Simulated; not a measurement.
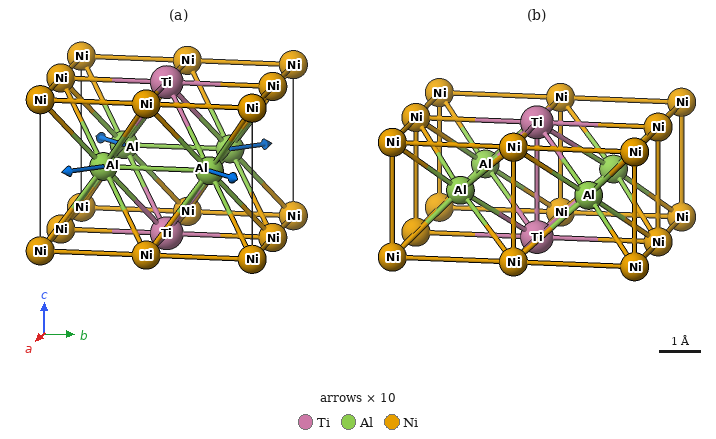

The structure of solid TiAl₄Ni₃ (a generated structure, set up in P4/mmm) (coarse preliminary run) before (left) and after (right) a relaxation, at one scale. The blue arrows give the displacements (the part carried along by the change of the cell is left out), 10 times their true length.

A ball-and-stick model of the cell of the calculation, seen slightly off an axis.

The calculation used DFT PBE, scalar-relativistic, plane waves, PAW. Settings: plane-wave cutoff 420 eV; k-point mesh 4 × 4 × 4; occupations gaussian; smearing width 0.1 eV; collinear spin; cell and atoms relaxed; force threshold 0.04 eV/Å; at most 70 steps.

**Summarise the run.**

Over 10 accepted moves (13 points after the start) the energy falls by 0.629 eV per cell of the calculation. Largest force component: 0.56 eV/Å at the start, 0.021 eV/Å at the end. The pressure goes from 0.26 to 0.06 GPa. The line search rejected the trial step at point 10 of the run, counted from 0. The SCF was repeated twice at an unchanged geometry on a basis and grid sized afresh for the cell, which shifted the energy by 18.1 meV per cell of the calculation at most. The largest moves relative to the cell, 0.13 Å, are those of Al atoms. Ni and Ti stay in place. The volume changes by −0.9 %, with a = b 5.307 → 6.065 Å (+14.3 %), c 3.796 → 2.880 Å (−24.1 %). Near-neighbour distances that change, for instance: Ni–Ni 3.796 → 2.880 Å, Al–Al 3.796 → 2.880 Å, Ti–Ti 3.796 → 2.880 Å, Al–Al 2.653 → 3.211 Å. The space group stays P4/mmm (No. 123). The program noted that the starting moments weren't kept. The run took 5.7 min on 1 thread of Intel(R) Xeon(R) Processor @ 2.70GHz, on a shared host, peak memory 0.54 GiB.

Limits of the set-up: the k-point mesh may be coarse for a cell with partly filled bands.
